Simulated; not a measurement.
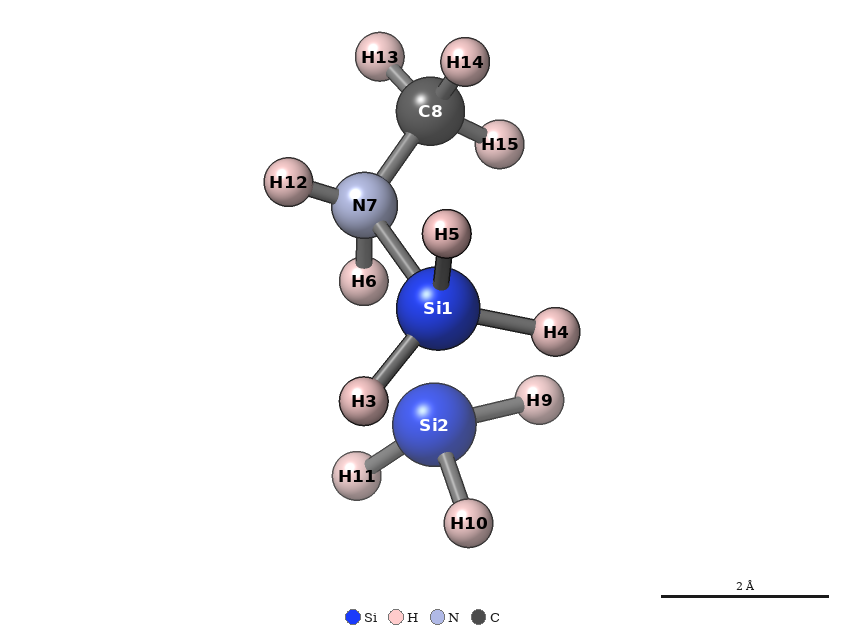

Simulated data, not a measurement (program: the program).

Orthographic view. Depth is shown by fading: the farther an atom, the more it takes the colour of the background. Geometry: start.

Write the connection table.

Si1: H3, H4, H5, N7
Si2: H9, H10, H11
N7: Si1, H6, C8, H12
C8: N7, H13, H14, H15
(terminal hydrogens appear only as neighbours)

Cost: a run of the PBE0-D4/def2-SVP calculation behind this (15 atoms in its input) took 64 s (wall time) on 8 threads of Arm Neoverse V1. The host was shared, so the time is rough. The program was a development build.
